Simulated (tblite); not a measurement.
# Run report: C2H7BrNSi, geometry relaxation (part 1 of 2)

System: C2H7BrNSi, multiplicity 2, SMILES [CH2]N(C)[SiH2]Br.
Method: GFN2-xTB geometry optimisation, gas phase (tblite 0.8.0).

It belongs to a series of runs on one base structure; here: H removed from sp3 C.

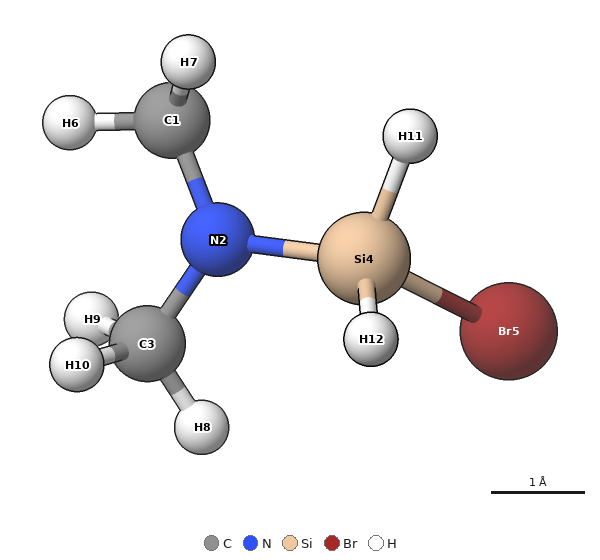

*The structure as given in the input (ball-and-stick view, seen at a tilt; atoms are numbered from 1 in the order of the input).*

Bond lengths as drawn: Br–Si 2.26 Å, C–H 1.10 to 1.13 Å, C–N 1.40 Å, H–Si 1.47 Å and N–Si 1.73 Å.

**The input**
```
{"job": {"kind": "relax", "xc": "GFN2-xTB", "basis": "xTB"}, "charge": 0, "multiplicity": 2}
C     -0.384300     1.459700    -0.640500
N     -0.158900     0.184400    -0.119200
C     -1.211900    -0.736500    -0.007900
Si     1.440100    -0.274400     0.346100
Br     2.437300    -1.800900    -0.984400
H     -1.472100     1.702200    -0.627300
H      0.120600     2.224400    -0.008300
H     -0.910700    -1.796700    -0.042800
H     -1.919600    -0.553600    -0.847200
H     -1.812100    -0.528400     0.924100
H      2.301400     0.917200     0.264200
H      1.571300    -0.798100     1.717200
```

The first line tells a small driver script what to run in tblite; the rest is the geometry in Å.

Launch command:
```bash
OMP_NUM_THREADS=1 python <driver script> task.json out
```

**The program's output**
```
step      E/eV     max force
  0    -450.95786    2.405
  1    -451.12988    1.531
  2    -451.21771    0.904
  3    -451.27900    0.615
  4    -451.32146    0.311
  5    -451.33470    0.301
  6    -451.34798    0.295
  7    -451.35767    0.220
  8    -451.36357    0.195
  9    -451.36898    0.183
 10    -451.37655    0.281
 11    -451.38403    0.264
 12    -451.38993    0.218
 13    -451.39356    0.248
 14    -451.39753    0.269
 15    -451.40083    0.181
 16    -451.40788    0.106
 17    -451.40946    0.113
 18    -451.41149    0.121
 19    -451.41289    0.107
 20    -451.41435    0.099
 21    -451.41527    0.078
 22    -451.41595    0.062
 23    -451.41664    0.079
 24    -451.41744    0.088
 25    -451.41809    0.061
 26    -451.41848    0.045
 27    -451.41876    0.039
 28    -451.41910    0.059
 29    -451.41949    0.068
 30    -451.41978    0.047
 31    -451.41993    0.030
 32    -451.42004    0.028
 33    -451.42018    0.036
 34    -451.42036    0.044
 35    -451.42053    0.036
 36    -451.42065    0.026
 37    -451.42072    0.030
 38    -451.42082    0.028
 39    -451.42095    0.036
 40    -451.42112    0.037
 41    -451.42135    0.039
 42    -451.42167    0.064
 43    -451.42219    0.082
 44    -451.42297    0.092
 45    -451.42386    0.082
 46    -451.42458    0.062
 47    -451.42501    0.064
 48    -451.42544    0.064
 49    -451.42606    0.067
 50    -451.42682    0.075
 51    -451.42745    0.066
 52    -451.42799    0.117
 53    -451.42860    0.069
 54    -451.42968    0.102
 55    -451.43039    0.067
 56    -451.43110    0.066
 57    -451.43145    0.056
 58    -451.43180    0.060
 59    -451.43239    0.090
 60    -451.43341    0.095
 61    -451.43477    0.147
 62    -451.43632    0.106
 63    -451.43735    0.086
 64    -451.43874    0.083
 65    -451.43978    0.081
 66    -451.44100    0.098
 67    -451.44173    0.087
 68    -451.44252    0.064
 69    -451.44324    0.059
 70    -451.44409    0.081
 71    -451.44479    0.100
 72    -451.44557    0.079
 73    -451.44639    0.074
 74    -451.44737    0.075
 75    -451.44819    0.067
 76    -451.44891    0.061
 77    -451.44949    0.057
 78    -451.44982    0.062
 79    -451.45010    0.039
 80    -451.45024    0.033
 81    -451.45041    0.040
 82    -451.45056    0.043
 83    -451.45074    0.037
 84    -451.45089    0.024
 85    -451.45095    0.021
 86    -451.45101    0.018
 87    -451.45107    0.015
 88    -451.45110    0.015
 89    -451.45112    0.014
 90    -451.45114    0.014
 91    -451.45117    0.014
 92    -451.45120    0.017
 93    -451.45123    0.015
 94    -451.45125    0.009
```

**Trajectory as extended XYZ (Å, eV, eV/Å), 18 of the 95 frames kept, from step=0 to step=94**
```
12
Properties=species:S:1:pos:R:3:forces:R:3 step=0 energy=-450.95786
C    -0.3843    1.4597   -0.6405   -1.1520   0.4760   2.0570
N    -0.1589    0.1844   -0.1192    1.5430   0.5020  -0.1970
C    -1.2119   -0.7365   -0.0079   -2.0030  -0.2930  -0.1790
Si    1.4401   -0.2744    0.3461    0.9400   0.2940   0.1890
Br    2.4373   -1.8009   -0.9844   -0.3910   0.2930   0.2980
H    -1.4721    1.7022   -0.6273    0.7400  -0.2840  -0.5740
H     0.1206    2.2244   -0.0083    0.1080  -0.4150  -1.0230
H    -0.9107   -1.7967   -0.0428    0.0340   0.5220   0.1480
H    -1.9196   -0.5536   -0.8472    0.2350  -0.3060   0.3190
H    -1.8121   -0.5284    0.9241    0.5290  -0.3800  -0.5360
H     2.3014    0.9172    0.2642   -0.2730  -0.2780  -0.1640
H     1.5713   -0.7981    1.7172   -0.3110  -0.1320  -0.3380
12
Properties=species:S:1:pos:R:3:forces:R:3 step=6 energy=-451.34798
C    -0.4596    1.4645   -0.4131   -0.0850   0.2540   0.0270
N    -0.1117    0.1648   -0.1272   -0.0200   0.2920   0.0370
C    -1.2346   -0.7309   -0.0294   -0.1540  -0.1850   0.0680
Si    1.4901   -0.2481    0.3690   -0.0240   0.1130   0.0660
Br    2.3842   -1.7826   -0.9580   -0.0700  -0.0800  -0.0410
H    -1.4750    1.6721   -0.6989    0.1630  -0.0190   0.0620
H     0.1933    2.2593   -0.1067   -0.0390  -0.0710  -0.1510
H    -0.9057   -1.7637   -0.0307    0.1000  -0.1830  -0.0800
H    -1.9310   -0.5788   -0.8632    0.1920  -0.0170   0.1010
H    -1.7824   -0.5570    0.9060    0.0120   0.0220  -0.0790
H     2.3106    0.9409    0.2285   -0.0350  -0.0420  -0.0330
H     1.5231   -0.8413    1.6977   -0.0390  -0.0840   0.0240
12
Properties=species:S:1:pos:R:3:forces:R:3 step=11 energy=-451.38403
C    -0.5131    1.5110   -0.2677    0.0440  -0.1390  -0.0010
N    -0.1143    0.2052   -0.0963   -0.0950  -0.1290   0.0970
C    -1.2090   -0.7524   -0.0248    0.2000   0.1700  -0.0240
Si    1.4864   -0.2199    0.3975   -0.1370  -0.1680  -0.0820
Br    2.3129   -1.7916   -0.9501   -0.0840   0.0040  -0.0200
H    -1.4633    1.6756   -0.7292   -0.0480   0.1240  -0.0150
H     0.2311    2.2795   -0.2194   -0.0620  -0.0210  -0.0760
H    -0.8615   -1.7868   -0.0508    0.1310   0.1880   0.0480
H    -1.8855   -0.6017   -0.8636   -0.0160   0.0200  -0.1400
H    -1.7761   -0.5772    0.8905   -0.0420  -0.1380   0.0950
H     2.3119    0.9492    0.1981    0.0550   0.0310   0.0620
H     1.4817   -0.8916    1.6897    0.0550   0.0590   0.0580
12
Properties=species:S:1:pos:R:3:forces:R:3 step=17 energy=-451.40946
C    -0.5278    1.5248   -0.2518    0.0530   0.0500  -0.0530
N    -0.1320    0.2246   -0.0555    0.0490   0.0300   0.0230
C    -1.1994   -0.7486   -0.0212    0.0860   0.0400  -0.0090
Si    1.4685   -0.2328    0.4000    0.0410   0.0010   0.0420
Br    2.2576   -1.8102   -0.9682   -0.1010   0.0430   0.0260
H    -1.4700    1.7083   -0.7282   -0.0370  -0.0490   0.0290
H     0.2319    2.2792   -0.2809    0.0100  -0.0050   0.0020
H    -0.7911   -1.7574   -0.0507   -0.0280  -0.0040  -0.0140
H    -1.8507   -0.6031   -0.8847   -0.0460  -0.0550   0.0340
H    -1.7860   -0.6291    0.8944   -0.0500  -0.0540  -0.0570
H     2.3110    0.9321    0.2150    0.0030  -0.0440   0.0300
H     1.4892   -0.8885    1.7058    0.0200   0.0440  -0.0540
12
Properties=species:S:1:pos:R:3:forces:R:3 step=22 energy=-451.41595
C    -0.5226    1.5368   -0.2648    0.0060  -0.0230  -0.0030
N    -0.1327    0.2401   -0.0366    0.0000  -0.0340  -0.0180
C    -1.1873   -0.7460   -0.0219   -0.0500  -0.0360  -0.0050
Si    1.4657   -0.2299    0.4082    0.0250   0.0400   0.0300
Br    2.2088   -1.8113   -0.9735   -0.0520  -0.0030  -0.0070
H    -1.4803    1.7053   -0.7159    0.0240   0.0140   0.0260
H     0.2409    2.2875   -0.3031   -0.0530  -0.0110  -0.0150
H    -0.7686   -1.7502   -0.0557    0.0090  -0.0100  -0.0210
H    -1.8436   -0.6149   -0.8837    0.0230   0.0140  -0.0430
H    -1.7983   -0.6590    0.8808    0.0250   0.0350   0.0310
H     2.3206    0.9226    0.2294    0.0380   0.0190   0.0030
H     1.4986   -0.8815    1.7108    0.0030  -0.0050   0.0210
12
Properties=species:S:1:pos:R:3:forces:R:3 step=28 energy=-451.41910
C    -0.5227    1.5340   -0.2655   -0.0230  -0.0120   0.0130
N    -0.1289    0.2386   -0.0351   -0.0120   0.0040  -0.0250
C    -1.1839   -0.7503   -0.0259    0.0240   0.0040  -0.0120
Si    1.4710   -0.2186    0.4227   -0.0410  -0.0120  -0.0410
Br    2.1600   -1.8107   -0.9755   -0.0050  -0.0090   0.0020
H    -1.4852    1.7059   -0.7023   -0.0200  -0.0200   0.0130
H     0.2341    2.2879   -0.3213    0.0250   0.0100   0.0050
H    -0.7594   -1.7525   -0.0645   -0.0180  -0.0010   0.0040
H    -1.8322   -0.6170   -0.8949    0.0220   0.0130   0.0270
H    -1.7948   -0.6641    0.8785    0.0270   0.0100  -0.0360
H     2.3389    0.9242    0.2375    0.0080   0.0050   0.0060
H     1.5043   -0.8781    1.7203    0.0150   0.0070   0.0450
12
Properties=species:S:1:pos:R:3:forces:R:3 step=33 energy=-451.42018
C    -0.5257    1.5322   -0.2642    0.0090   0.0140   0.0130
N    -0.1257    0.2371   -0.0459    0.0170   0.0030  -0.0040
C    -1.1792   -0.7510   -0.0313   -0.0020   0.0070  -0.0050
Si    1.4699   -0.2183    0.4239    0.0240  -0.0110   0.0190
Br    2.1447   -1.8137   -0.9754    0.0050  -0.0150   0.0100
H    -1.4931    1.7004   -0.6926    0.0020   0.0000   0.0140
H     0.2320    2.2865   -0.3216   -0.0180   0.0010  -0.0030
H    -0.7630   -1.7562   -0.0670    0.0130  -0.0020  -0.0110
H    -1.8276   -0.6128   -0.8971   -0.0240  -0.0100  -0.0250
H    -1.7866   -0.6586    0.8727   -0.0140   0.0030   0.0150
H     2.3440    0.9224    0.2427   -0.0150  -0.0160  -0.0030
H     1.5115   -0.8688    1.7299    0.0040   0.0260  -0.0200
12
Properties=species:S:1:pos:R:3:forces:R:3 step=39 energy=-451.42095
C    -0.5269    1.5331   -0.2537    0.0010  -0.0090  -0.0040
N    -0.1206    0.2362   -0.0566   -0.0240  -0.0130   0.0060
C    -1.1779   -0.7493   -0.0393   -0.0070  -0.0170   0.0000
Si    1.4727   -0.2214    0.4242   -0.0250   0.0190  -0.0180
Br    2.1368   -1.8264   -0.9679    0.0030  -0.0080   0.0220
H    -1.4979    1.6968   -0.6760   -0.0030   0.0130   0.0150
H     0.2264    2.2900   -0.3237    0.0100   0.0080   0.0050
H    -0.7618   -1.7549   -0.0746   -0.0010   0.0030  -0.0050
H    -1.8309   -0.6153   -0.9046    0.0250   0.0090   0.0170
H    -1.7834   -0.6544    0.8674    0.0100  -0.0040  -0.0240
H     2.3452    0.9188    0.2418    0.0080   0.0040  -0.0210
H     1.5196   -0.8536    1.7369    0.0020  -0.0050   0.0060
12
Properties=species:S:1:pos:R:3:forces:R:3 step=44 energy=-451.42297
C    -0.5305    1.5355   -0.2375   -0.0060   0.0060  -0.0100
N    -0.1192    0.2352   -0.0738    0.0320   0.0130   0.0100
C    -1.1737   -0.7527   -0.0620    0.0170   0.0110  -0.0090
Si    1.4731   -0.2166    0.4202    0.0320  -0.0280   0.0300
Br    2.1214   -1.8783   -0.9166   -0.0240   0.0500   0.0390
H    -1.5196    1.7140   -0.6080   -0.0030  -0.0240   0.0080
H     0.2169    2.2968   -0.3206    0.0290  -0.0100   0.0220
H    -0.7563   -1.7557   -0.1034    0.0170  -0.0440   0.0160
H    -1.8261   -0.6181   -0.9238   -0.0190   0.0380  -0.0820
H    -1.7818   -0.6598    0.8397   -0.0220  -0.0220   0.0690
H     2.3554    0.9143    0.2059   -0.0350  -0.0400  -0.0270
H     1.5417   -0.8153    1.7539   -0.0180   0.0480  -0.0650
12
Properties=species:S:1:pos:R:3:forces:R:3 step=50 energy=-451.42682
C    -0.5311    1.5352   -0.2166    0.0460  -0.0260   0.0240
N    -0.1122    0.2317   -0.1047   -0.0260  -0.0400   0.0310
C    -1.1697   -0.7560   -0.1081   -0.0050  -0.0240   0.0180
Si    1.4773   -0.2094    0.4136   -0.0210   0.0340   0.0080
Br    2.0879   -1.9569   -0.8078    0.0010  -0.0250  -0.0480
H    -1.5521    1.7252   -0.4727    0.0050   0.0090  -0.0250
H     0.2105    2.3031   -0.2920   -0.0180  -0.0120   0.0150
H    -0.7546   -1.7619   -0.1531    0.0070   0.0220  -0.0330
H    -1.8157   -0.6083   -0.9778    0.0360   0.0090   0.0650
H    -1.7787   -0.6798    0.7990   -0.0010   0.0210  -0.0610
H     2.3656    0.8966    0.1169   -0.0080  -0.0060  -0.0300
H     1.5740   -0.7202    1.7774   -0.0150   0.0390   0.0370
```

Timing: the GFN2-xTB geometry optimisation behind this (12 atoms in its input) took 0.54 s of wall time on one thread of Arm Neoverse V1, with a peak memory of 0.18 GiB. The host was shared with other jobs.
